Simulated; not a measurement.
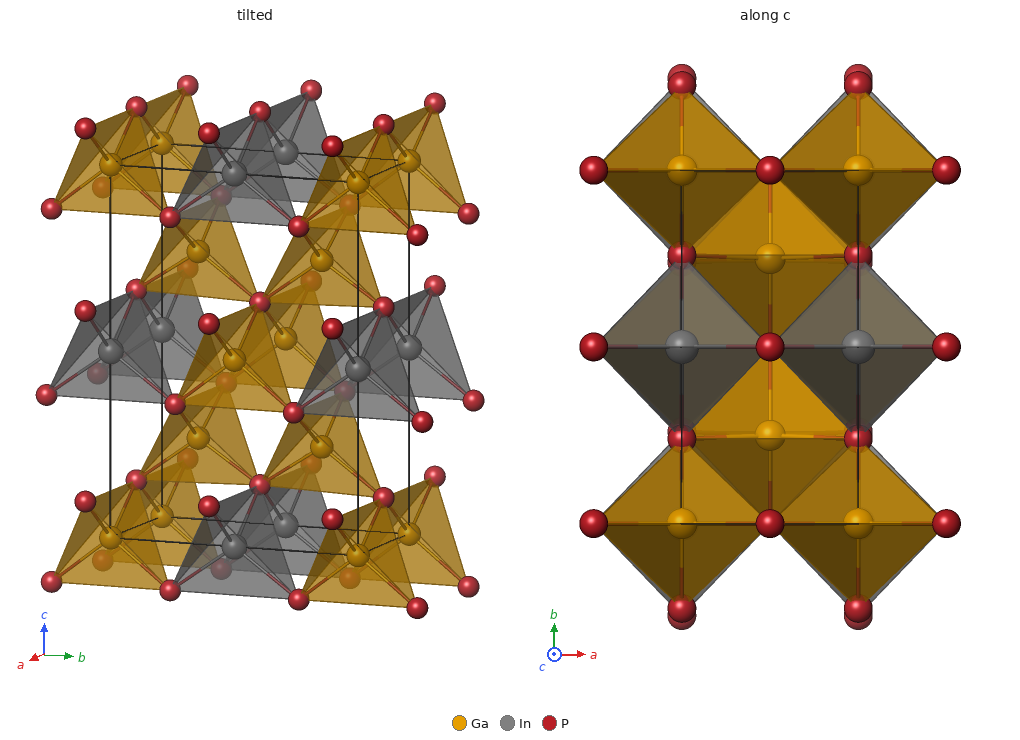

The image is a polyhedral drawing of a crystal, viewed slightly off an axis and along the c axis. The outline marks the conventional unit cell. Some neighbours outside the box are added.

InGa$_{3}$P$_{4}$, space group Amm2 (No. 38), a = 3.93 Å, b = 7.88 Å, c = 11.15 Å, α = 90.00°, β = 90.00°, γ = 90.00°.

Setup: unnamed code, difference of finished runs, DFT, PBE, plane waves, PAW; plane-wave cutoff 420 eV.

> Metal or not?

A semiconductor at this level, with a gap of 1.06 eV.

Provenance: a structure type filled with these elements by a generator (whether the compound takes this form wasn't checked). Earlier steps of the study may have refined or changed the cell and positions. It went into a calculation with the program.
